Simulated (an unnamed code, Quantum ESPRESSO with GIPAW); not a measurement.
# Si3Al6Ca4O19: predicting 27Al parameters site by site

The model is an aluminosilicate glass of 32 atoms, Si3Al6Ca4O19, relaxed by DFT.

```
Si Al Ca O
1.0
     7.45446   -0.19509    0.21397
    -0.19509    7.85437    0.23444
     0.21397    0.23444    7.61494
Si Al Ca O
3 6 4 19
Direct
  0.39514 0.85740 0.21513
  0.75331 0.26209 0.49208
  0.14018 0.35997 0.46423
  0.44629 0.45415 0.67905
  0.29228 0.12164 0.90415
  0.49344 0.80638 0.84954
  0.88439 0.00817 0.79963
  0.19837 0.94244 0.58265
  0.74633 0.74155 0.11560
  0.53776 0.33549 0.15930
  0.06941 0.55721 0.07552
  0.02842 0.05968 0.23126
  0.80176 0.68824 0.50384
  0.20630 0.37865 0.25599
  0.25521 0.85284 0.38534
  0.70357 0.88676 0.93020
  0.98756 0.85338 0.66966
  0.55089 0.65527 0.70505
  0.76194 0.17250 0.30698
  0.75891 0.14191 0.67049
  0.23493 0.48178 0.59740
  0.57805 0.38086 0.49822
  0.75775 0.52976 0.06694
  0.40512 0.32192 0.87430
  0.05325 0.10238 0.92721
  0.35577 0.73155 0.04822
  0.94721 0.78221 0.21601
  0.92447 0.41325 0.48564
  0.58709 0.79813 0.28316
  0.35692 0.96361 0.75046
  0.37563 0.05062 0.11472
  0.14495 0.15395 0.51773
```

Atoms are numbered through the whole cell, in this order.

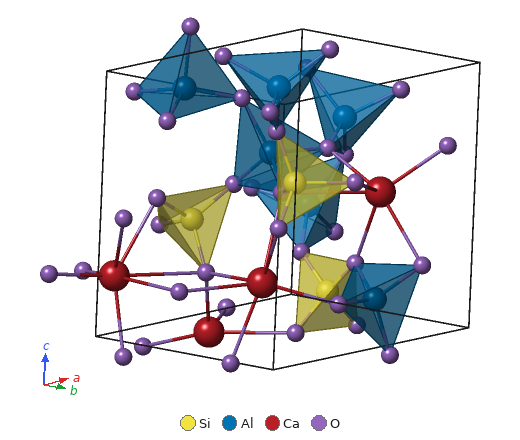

The relaxed model (silicon yellow, aluminium blue, calcium red, oxygen purple). Some periodic images of atoms are drawn too.

| atom | surroundings | further | mean bond (Å) | bridge angle (°) |
| --- | --- | --- | --- | --- |
| Al4 | Al[4] | next 2 Al, 2 Si | 1.764 | 129 |
| Al5 | Al[4] | next 4 Al, 1 Si (an anion bridges three) | 1.791 | 132 |
| Al6 | Al[4] | next 5 Al, 1 Si (an anion bridges three) | 1.791 | 120 |
| Al7 | Al[4] | next 4 Al, 1 Si (an anion bridges three) | 1.787 | 129 |
| Al8 | Al[4] | next 3 Al, 2 Si (an anion bridges three) | 1.770 | 141 |
| Al9 | Al[4] | next 2 Al, 1 Si (an anion bridges three) | 1.770 | 116 |

Estimate the calculated NMR parameters of the sites listed (PBE; shieldings by GIPAW, field gradients by a separate PAW run).

To turn shieldings into shifts, lines fitted to measured solids are used. 27Al: δ = (560.1 − σ) / 0.902, zero at aqueous Al3+, fitted to 7 measured sites in Al2O3, Al2PO4(OH)3, Al2SiO5, AlOOH, AlPO4 and Na2Al2B2O7, with a scatter of 4.0 ppm (standard error over the points kept). Those crystals were relaxed in atoms and cell by the unnamed code on the PAW set used for this model (soft_1). The σ that goes into the line is σ_iso plus the shape term of a spherical sample, 7.5 ppm here. No line is used for 43Ca: fewer than four measured compounds were at hand. Of the shifts, some of 27Al (fitted from 12.6 to 70.3 ppm) lie beyond the fitted range, where the error can exceed the scatter.

σ_iso holds no macroscopic shape term. C_Q is for 27Al.

| atom | σ_iso (ppm) | span (ppm) | δ_iso (ppm) | C_Q (MHz) | η_Q |
| --- | --- | --- | --- | --- | --- |
| Al4 | 483.2 | 35.5 | 76.9 | -4.72 | 0.98 |
| Al5 | 482.5 | 71.2 | 77.6 | -9.54 | 0.46 |
| Al6 | 481.7 | 53.5 | 78.6 | -8.08 | 0.90 |
| Al7 | 490.2 | 34.4 | 69.1 | -5.58 | 0.94 |
| Al8 | 492.6 | 49.4 | 66.4 | 6.16 | 0.54 |
| Al9 | 463.2 | 48.2 | 99.0 | 8.03 | 0.68 |

Over the 6 sites of class Al[4], δ_iso falls with the mean bridging angle, by 1.1 ppm for each degree (correlation -0.84; few points, so a rough guide). A cell this small, quenched at 100 K/ps, samples local units but gives no reliable shares of them. Strain and the lack of motion tend to raise the couplings of tetrahedral and modifier sites above measured ones. Non-bridging oxygen on aluminium is rare in real glasses unless modifiers are in large excess, and a fast quench makes more of it. In tests on four oxide crystals this set-up gave field gradients 4 to 9 % above those of a second PAW code at oxygen, and 6 % below at Al in corundum. The k mesh (2×2×2, shifted) is coarse and was not converged for this cell. The reference line of 27Al has a scatter of 4.0 ppm.

Measured cost of this study's runs, whether or not they are used above (PBE, Ca4Al6Si3O19, 32 atoms, k-mesh 2×2×2), on shared hosts:

| program | run | cutoff | hardware | wall time |
| --- | --- | --- | --- | --- |
| unnamed code | SCF and fields at the nuclei | 420 eV | 4 threads of Arm Neoverse V1 | 19 s |

Each time is that of one step. Some steps read the files of earlier runs, which need not all be listed here.

[Logs are printed without paths, hosts, clocks, repeated set-up lines and the standing remarks that a program may print on its own settings, such as how far it seeks lower states.]

[Hosts, paths, dates, database ids (printed as entryN), source tags and the programs' standing remarks are cut or masked in the printed files.]

[Where a shifted k mesh is named, it is that of the shielding runs; field gradients and relaxations by the unnamed code can have run on the unshifted mesh.]

[This study's Quantum ESPRESSO runs used a patched development version (8.0dev).]
